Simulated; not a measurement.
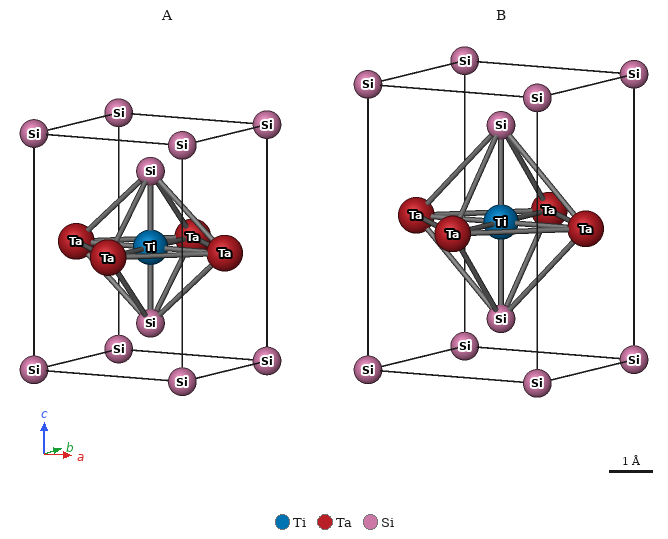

Two geometries of crystalline Ta₂TiSi₃ (a generated structure, set up in P4/mmm) (coarse preliminary run), drawn at one scale. One is the start of a relaxation, the other its converged end. Style: ball-and-stick. Shown: the cell of the calculation, from a free direction.

Level of theory: DFT PBE, scalar-relativistic, plane waves, PAW. (plane-wave cutoff 420 eV; k-point mesh 4 × 4 × 4; occupations gaussian; smearing width 0.1 eV; no spin polarisation; cell and atoms relaxed; force threshold 0.04 eV/Å; at most 70 steps)

Question: Which geometry has the lower energy?

Answer: Structure B is the relaxed one. The largest moves relative to the cell, 0.12 Å, are those of Si atoms. Ta and Ti stay in place. The volume changes by +57.4 %, with a = b 4.021 → 4.590 Å (+14.2 %), c 5.618 → 6.786 Å (+20.8 %). Some distances before and after: Si–Ta 2.703 → 3.248 Å, Si–Ti 1.806 → 2.299 Å, Si–Si 3.015 → 3.425 Å, Ta–Ta 2.843 → 3.246 Å. Among the angles between lasting bonds that change: Ta–Si–Ta 96.1° → 89.9°, Ta–Si–Ta 63.5° → 59.9°, Ta–Si–Si 131.9° → 135.0°. The space group stays P4/mmm (No. 123). After 6 accepted moves (8 points after the start) the energy has fallen by 1784 meV per atom. The largest force component goes from 8.6 to 0.0055 eV/Å. Pressure: 85.49 GPa at the start and 0.11 GPa at the end. The SCF was repeated twice at an unchanged geometry on a basis and grid sized afresh for the cell, which shifted the energy by 19.3 meV per atom at most. The run took 39 s on 1 thread of Arm Neoverse V1, on a shared host, peak memory 0.42 GiB.

Limits of the set-up: the k-point mesh may be coarse for a cell with partly filled bands.
